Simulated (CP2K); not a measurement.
**GeH2OF (SMILES [OH][GeH][F]) at MNDO**

What is the energy difference between two shapes of GeH2OF at MNDO? 

The calculation is run with CP2K 2026.2.

1 further run of the same task is left out (set aside as unsound or not needed).

## (1) The molecule

GeH2OF has 5 atoms, charge 0, and is taken as a doublet. As SMILES, `[OH][GeH][F]`. Geometry: a GFN2-xTB relaxation, a rough one for these elements and not checked as a minimum. This is one conformer, not always the lowest.

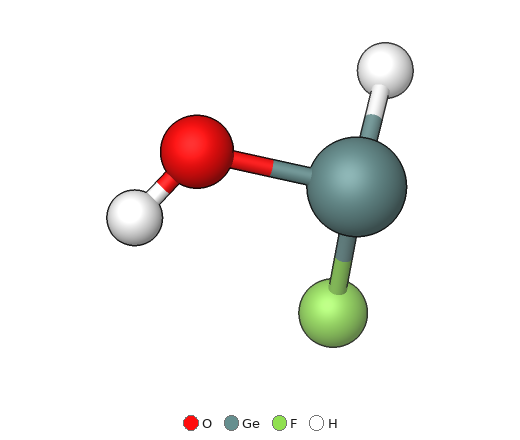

The structure, seen from a chosen angle (oxygen red, germanium teal, fluorine green, hydrogen white).

## (2) Energy and forces at MNDO

molecule.xyz reads:

```xyz
5

O      0.991670    -0.633540     0.127790
Ge    -0.452770     0.197120     0.695850
F     -0.624800     1.444390    -0.632530
H      1.670110    -0.146020    -0.336940
H     -1.584210    -0.861950     0.145830
```

qs.inp reads:

```
&GLOBAL
    PROJECT_NAME qs
    RUN_TYPE ENERGY_FORCE
    PRINT_LEVEL MEDIUM
&END GLOBAL

&FORCE_EVAL
    METHOD QS
    &DFT
        MULTIPLICITY 2
        UKS T
        &QS
            METHOD MNDO
            EPS_DEFAULT 1.0E-10
            &SE
                &COULOMB
                    CUTOFF [angstrom] 50
                    RC_RANGE [angstrom] 0
                &END COULOMB
                &EXCHANGE
                    CUTOFF [angstrom] 50
                    RC_RANGE [angstrom] 0
                &END EXCHANGE
            &END SE
        &END QS
        &POISSON
            PERIODIC NONE
            POISSON_SOLVER ANALYTIC
        &END POISSON
        &SCF
            SCF_GUESS ATOMIC
            EPS_SCF 1.0E-07
            MAX_SCF 30
            &OT
                MINIMIZER DIIS
                PRECONDITIONER FULL_SINGLE_INVERSE
            &END OT
            &OUTER_SCF
                EPS_SCF 1.0E-07
                MAX_SCF 10
            &END OUTER_SCF
        &END SCF
        &PRINT
            &MOMENTS
                PERIODIC F
                REFERENCE COM
                MAX_MOMENT 1
            &END MOMENTS
            &MO_CUBES
                NLUMO 1
                NHOMO -1
                WRITE_CUBE F
            &END MO_CUBES
            &HIRSHFELD OFF
            &END HIRSHFELD
        &END PRINT
    &END DFT
    &SUBSYS
        &CELL
            ABC 19.3 18.3 17.3
            PERIODIC NONE
        &END CELL
        &TOPOLOGY
            COORD_FILE_NAME molecule.xyz
            COORD_FILE_FORMAT XYZ
            &CENTER_COORDINATES
            &END CENTER_COORDINATES
        &END TOPOLOGY
    &END SUBSYS
    &PRINT
        &FORCES ON
        &END FORCES
    &END PRINT
&END FORCE_EVAL
```

The run is started by

```
$ OMP_NUM_THREADS=1 cp2k.psmp qs.inp > qs.out
```

Standard output:

```text
CP2K| version string:                                       CP2K version 2026.2
[...]
 GLOBAL| Method name                                                        CP2K
[...]
 GLOBAL| Run type                                                   ENERGY_FORCE
[...]
                             - Atoms:                                          5
[...]
                             - Spherical basis functions:                     14
[...]
 Number of electrons:                                                         10
[...]
     1 OT DIIS     0.80E-01    0.0     0.23042800       -30.9731176254 -3.10E+01
[...]
    23 OT DIIS     0.80E-01    0.0     0.00000006       -33.4676036177 -3.99E-12
  *** SCF run converged in    23 steps ***
  Core-core repulsion energy [eV]:                            794.52490358335183
  Core Hamiltonian energy [eV]:                             -1556.02405045277237
  Two-electron integral energy [eV]:                         -298.40132385938301
  Electronic energy [eV]:                                   -1705.22471238246385
  Total energy [eV]:                                         -910.69980879911202
  Atomic reference energy [eV]:                               906.41545312601988
  Heat of formation [kcal/mol]:                               -98.79959675608251
[...]
 SE_DIPOLE| Moment [Debye]         -0.42089205      -0.90379392      -3.69952017
 SE_DIPOLE| Derivative [a.u.]       0.00000000       0.00000000       0.00000000
 *** WARNING in qs_scf_post_se.F:140 :: Printing of MO cube files not ***
 *** implemented for Semi-Empirical method.                           ***
 ENERGY| Total FORCE_EVAL ( QS ) energy [hartree]            -33.467603617656323
 FORCES| Atomic forces [hartree/bohr]
 FORCES|   Atom     x               y               z               |f|
 FORCES|      1  3.31962581E-02  1.73916143E-02 -8.95531744E-03   3.85312537E-02
 FORCES|      2 -4.36307881E-02  4.55681026E-03 -6.49419676E-02   7.83700794E-02
 FORCES|      3  7.81911682E-03 -2.56284073E-02  4.07071097E-02   4.87342039E-02
 FORCES|      4 -1.51561310E-02 -1.74565298E-02  1.04861103E-02   2.53849808E-02
 FORCES|      5  1.77715442E-02  2.11365126E-02  2.27040650E-02   3.57498883E-02
 FORCES| Sum    -2.22044605E-16 -1.38777878E-17  2.08166817E-17
 FORCES| Total atomic force                                       2.23449623E-16
[...]
```

Run time: 1.4 s. Hardware: 1 thread of Intel Xeon 6975P-C (Granite Rapids), shared host; peak memory 0.19 GiB.

## (3) The distorted shape, same level

molecule.xyz reads:

```xyz
5

O      0.988304    -0.585891     0.059946
Ge    -0.480361     0.173389     0.699835
F     -0.646924     1.529959    -0.630094
H      1.672838    -0.090214    -0.336595
H     -1.635195    -0.839417     0.262288
```

job.inp reads:

```
&GLOBAL
   PROJECT job
   RUN_TYPE ENERGY_FORCE
   PRINT_LEVEL MEDIUM
&END GLOBAL

&FORCE_EVAL
   METHOD QS
   &DFT
      CHARGE 0
      MULTIPLICITY 2
      UNRESTRICTED_KOHN_SHAM T
      &QS
         METHOD MNDO
         EPS_DEFAULT 1.0E-10
         &SE
            &COULOMB
               CUTOFF [angstrom] 50
               RC_RANGE [angstrom] 0
            &END COULOMB
            &EXCHANGE
               CUTOFF [angstrom] 50
               RC_RANGE [angstrom] 0
            &END EXCHANGE
         &END SE
      &END QS
      &POISSON
         PERIODIC NONE
         POISSON_SOLVER ANALYTIC
      &END POISSON
      &SCF
         SCF_GUESS ATOMIC
         EPS_SCF 1.0E-07
         MAX_SCF 30
         &OT ON
            MINIMIZER DIIS
            PRECONDITIONER FULL_SINGLE_INVERSE
         &END OT
         &OUTER_SCF
            EPS_SCF 1.0E-07
            MAX_SCF 10
         &END OUTER_SCF
      &END SCF
      &PRINT
         &MOMENTS
            PERIODIC F
            REFERENCE COM
            MAX_MOMENT 1
         &END MOMENTS
         &MO_CUBES
            NLUMO 1
            NHOMO -1
            WRITE_CUBE F
         &END MO_CUBES
         &HIRSHFELD OFF
         &END HIRSHFELD
      &END PRINT
   &END DFT
   &SUBSYS
      &CELL
         ABC [angstrom] 19.3 18.4 17.3
         PERIODIC NONE
      &END CELL
      &TOPOLOGY
         COORD_FILE_NAME molecule.xyz
         COORD_FILE_FORMAT XYZ
         &CENTER_COORDINATES
         &END CENTER_COORDINATES
      &END TOPOLOGY
   &END SUBSYS
   &PRINT
      &FORCES ON
      &END FORCES
   &END PRINT
&END FORCE_EVAL
```

The run is started by

```
$ OMP_NUM_THREADS=1 cp2k.psmp -i job.inp > job.out 2>&1
```

Standard output:

```text
CP2K| version string:                                       CP2K version 2026.2
[...]
 GLOBAL| Method name                                                        CP2K
[...]
 GLOBAL| Run type                                                   ENERGY_FORCE
[...]
                             - Atoms:                                          5
[...]
                             - Spherical basis functions:                     14
[...]
 Number of electrons:                                                         10
[...]
     1 OT DIIS     0.80E-01    0.0     0.23004419       -31.0052952807 -3.10E+01
[...]
    21 OT DIIS     0.80E-01    0.0     0.00000009       -33.4654799161 -9.73E-13
  *** SCF run converged in    21 steps ***
  Core-core repulsion energy [eV]:                            785.24191827166305
  Core Hamiltonian energy [eV]:                             -1556.92719184590487
  Two-electron integral energy [eV]:                         -277.91349273501839
  Electronic energy [eV]:                                   -1695.88393821341401
  Total energy [eV]:                                         -910.64201994175085
  Atomic reference energy [eV]:                               906.41545312601988
  Heat of formation [kcal/mol]:                               -97.46695394117174
[...]
 SE_DIPOLE| Moment [Debye]         -0.35674360      -0.34257151      -3.88336710
 SE_DIPOLE| Derivative [a.u.]       0.00000000       0.00000000       0.00000000
 *** WARNING in qs_scf_post_se.F:140 :: Printing of MO cube files not ***
 *** implemented for Semi-Empirical method.                           ***
 ENERGY| Total FORCE_EVAL ( QS ) energy [hartree]            -33.465479916132658
 FORCES| Atomic forces [hartree/bohr]
 FORCES|   Atom     x               y               z               |f|
 FORCES|      1  6.91186831E-03  4.76680777E-03  5.96122116E-03   1.02972102E-02
 FORCES|      2 -2.99499757E-02  2.88437391E-02 -7.70328011E-02   8.75386473E-02
 FORCES|      3  6.88511472E-03 -4.66837231E-02  5.59561594E-02   7.31974493E-02
 FORCES|      4 -4.92184756E-04 -3.72301052E-03 -7.04760847E-04   3.82096074E-03
 FORCES|      5  1.66451775E-02  1.67961868E-02  1.58201814E-02   2.84508693E-02
 FORCES| Sum    -1.66533454E-16  7.77156117E-16 -8.32667268E-17
 FORCES| Total atomic force                                       7.99148528E-16
[...]
```

Wall time 1.4 s (1 thread of Intel Xeon 6975P-C (Granite Rapids), shared host); peak memory 0.19 GiB.

## (4) Outcome

Level: MNDO.

| quantity | value |
| --- | --- |
| first shape: total energy | -33.46760 Eh |
| first shape: dipole moment | 3.83 D |
| first shape: heat of formation at this unrelaxed shape | -98.8 kcal/mol |
| first shape: largest force on an atom | 4.030 eV/Å |
| distorted shape: total energy | -33.46548 Eh |
| distorted shape: dipole moment | 3.91 D |
| distorted shape: heat of formation at this unrelaxed shape | -97.5 kcal/mol |
| distorted shape: largest force on an atom | 4.501 eV/Å |
| energy change with the atoms displaced | 0.058 eV |

In words: With the atoms displaced the energy rises by 0.06 eV (5.6 kJ/mol). The first shape isn't relaxed at this level, so the change isn't measured from a minimum. The largest force (first shape) is 4.03 eV/Å: the shape isn't a stationary point for this species at this level.
